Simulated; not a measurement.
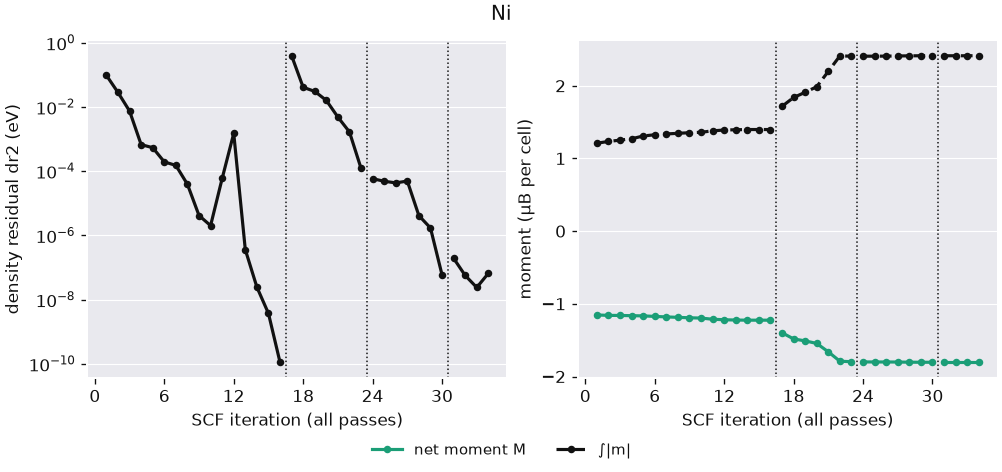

The plot shows the SCF iterations of a calculation: density residual dr2, magnetic moments. The run starts with a semilocal functional; after that each stretch between dotted lines is one SCF of the hybrid functional between two exact rebuilds of the exchange operator by the outer loop. The program stopped passes 2 and 3 early, since the exchange operator was about to change. dr2 is the charge part; the magnetisation has a residual of its own.

The run: Ni (Fm-3m, 2 atoms in the cell), by the program, DFT, HSE06, plane waves (420 eV) with PAW, scalar-relativistic; 7×7×5 k-mesh, Fermi–Dirac smearing of 0.1 eV, collinear spins.

> How did this run end?

It converged, after 34 iterations in all. There are 4 passes, of 16, 7, 7 and 4 iterations. In pass 1 (steps counted along the axis), the residual falls unevenly and jumps up by a factor of two or more twice on the way down, most sharply at step 11 (by a factor of about 30). Each pass of the outer loop starts from a smaller residual than the one before, as the exchange operator settles. The program keeps the magnetisation out of the quasi-Newton mixer until iteration 9 and then restarts the mixer with it.

> How do the moments develop?

The net moment goes from −1.2 to −1.8 μB per cell. ∫|m| ends at 2.4 μB.

The run behind this (2 atoms in its input) took 15 s of wall time on 4 threads (processor not recorded). The program was a development build.
